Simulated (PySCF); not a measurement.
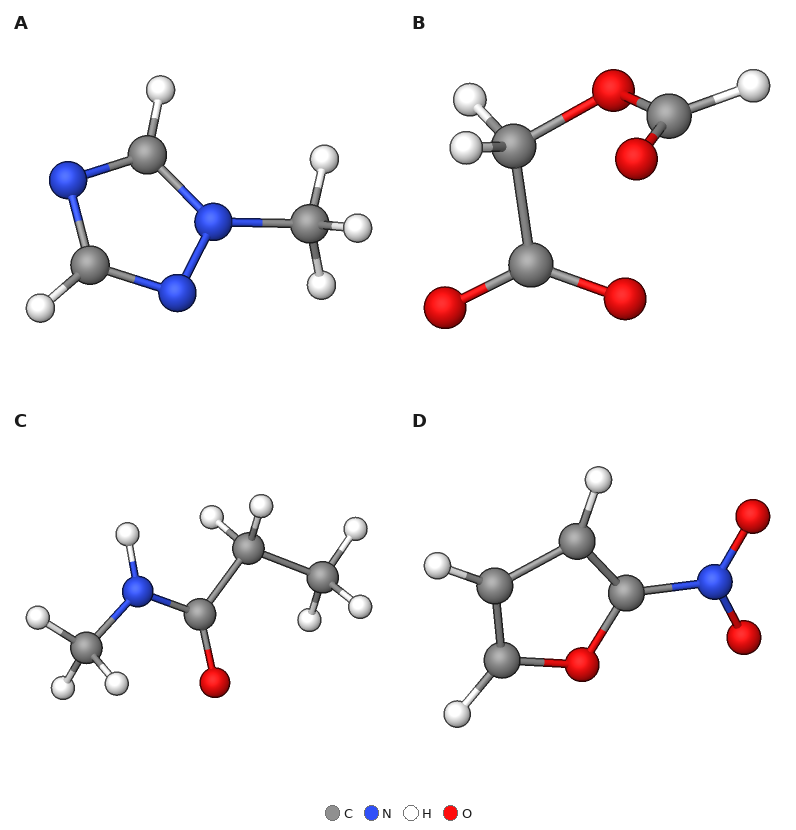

(Drawn from a calculation with PySCF.)

```xyz
11
charge 0, multiplicity 1
O     2.4983   -0.6947   -0.4758
N     1.9594    0.2537    0.0460
O     2.5091    1.1963    0.5775
C     0.5287    0.2889    0.0474
C    -0.3314    1.2239    0.5479
C    -1.6282    0.7179    0.2531
C    -1.4301   -0.4709   -0.3958
O    -0.1189   -0.7329   -0.5217
H    -0.0482    2.1418    1.0548
H    -2.5862    1.1745    0.4905
H    -2.1064   -1.2134   -0.8110
```

> Which panel shows the molecule in this file?

D. The file holds C4H3NO3, `O=[N+]([O-])c1ccco1`.

Run times: 4 timed runs behind this (inputs of 10 to 15 atoms) needed 29 to 46 s of wall time each, on one thread of Intel Xeon 6975P-C or Intel Xeon Platinum 8488C. The hosts were shared, so the times are rough.
